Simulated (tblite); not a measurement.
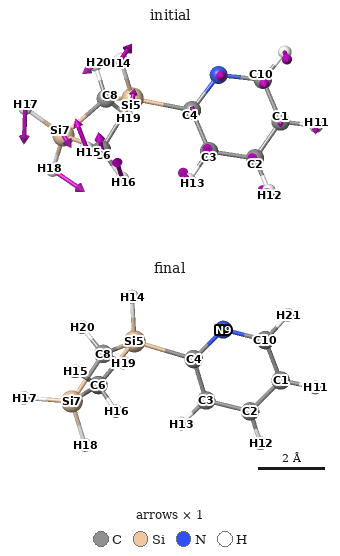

The structure of C7H11NSi2 before (top) and after (bottom) a relaxation, at one scale. The purple arrows give the displacements, at their true length.

The picture is a ball-and-stick view, seen at a tilt.

Level of theory: GFN2-xTB geometry optimisation, gas phase in tblite. 

> Describe what moved and what it gained.

After 180 geometry steps the energy has fallen by 66.7 kJ/mol. The largest move after the best rigid fit is that of H18, 1.30 Å. Largest moves by element: H 1.30 Å, C 0.64 Å, N 0.54 Å, Si 0.48 Å. Some distances before and after: C6–Si7 1.873 → 1.918 Å, C4–Si5 1.844 → 1.889 Å, N9–C10 1.357 → 1.320 Å, Si5–C8 1.892 → 1.925 Å. Among the angles between lasting bonds that change: H19–C8–H20 116.2° → 106.5°, H15–C6–H16 114.3° → 106.4°, N9–C10–H21 122.7° → 115.5°. Among other motions, torsion angles change about C4–Si5 by about 40°. The run took 1.8 s on 1 thread of Arm Neoverse V2, on a shared host.
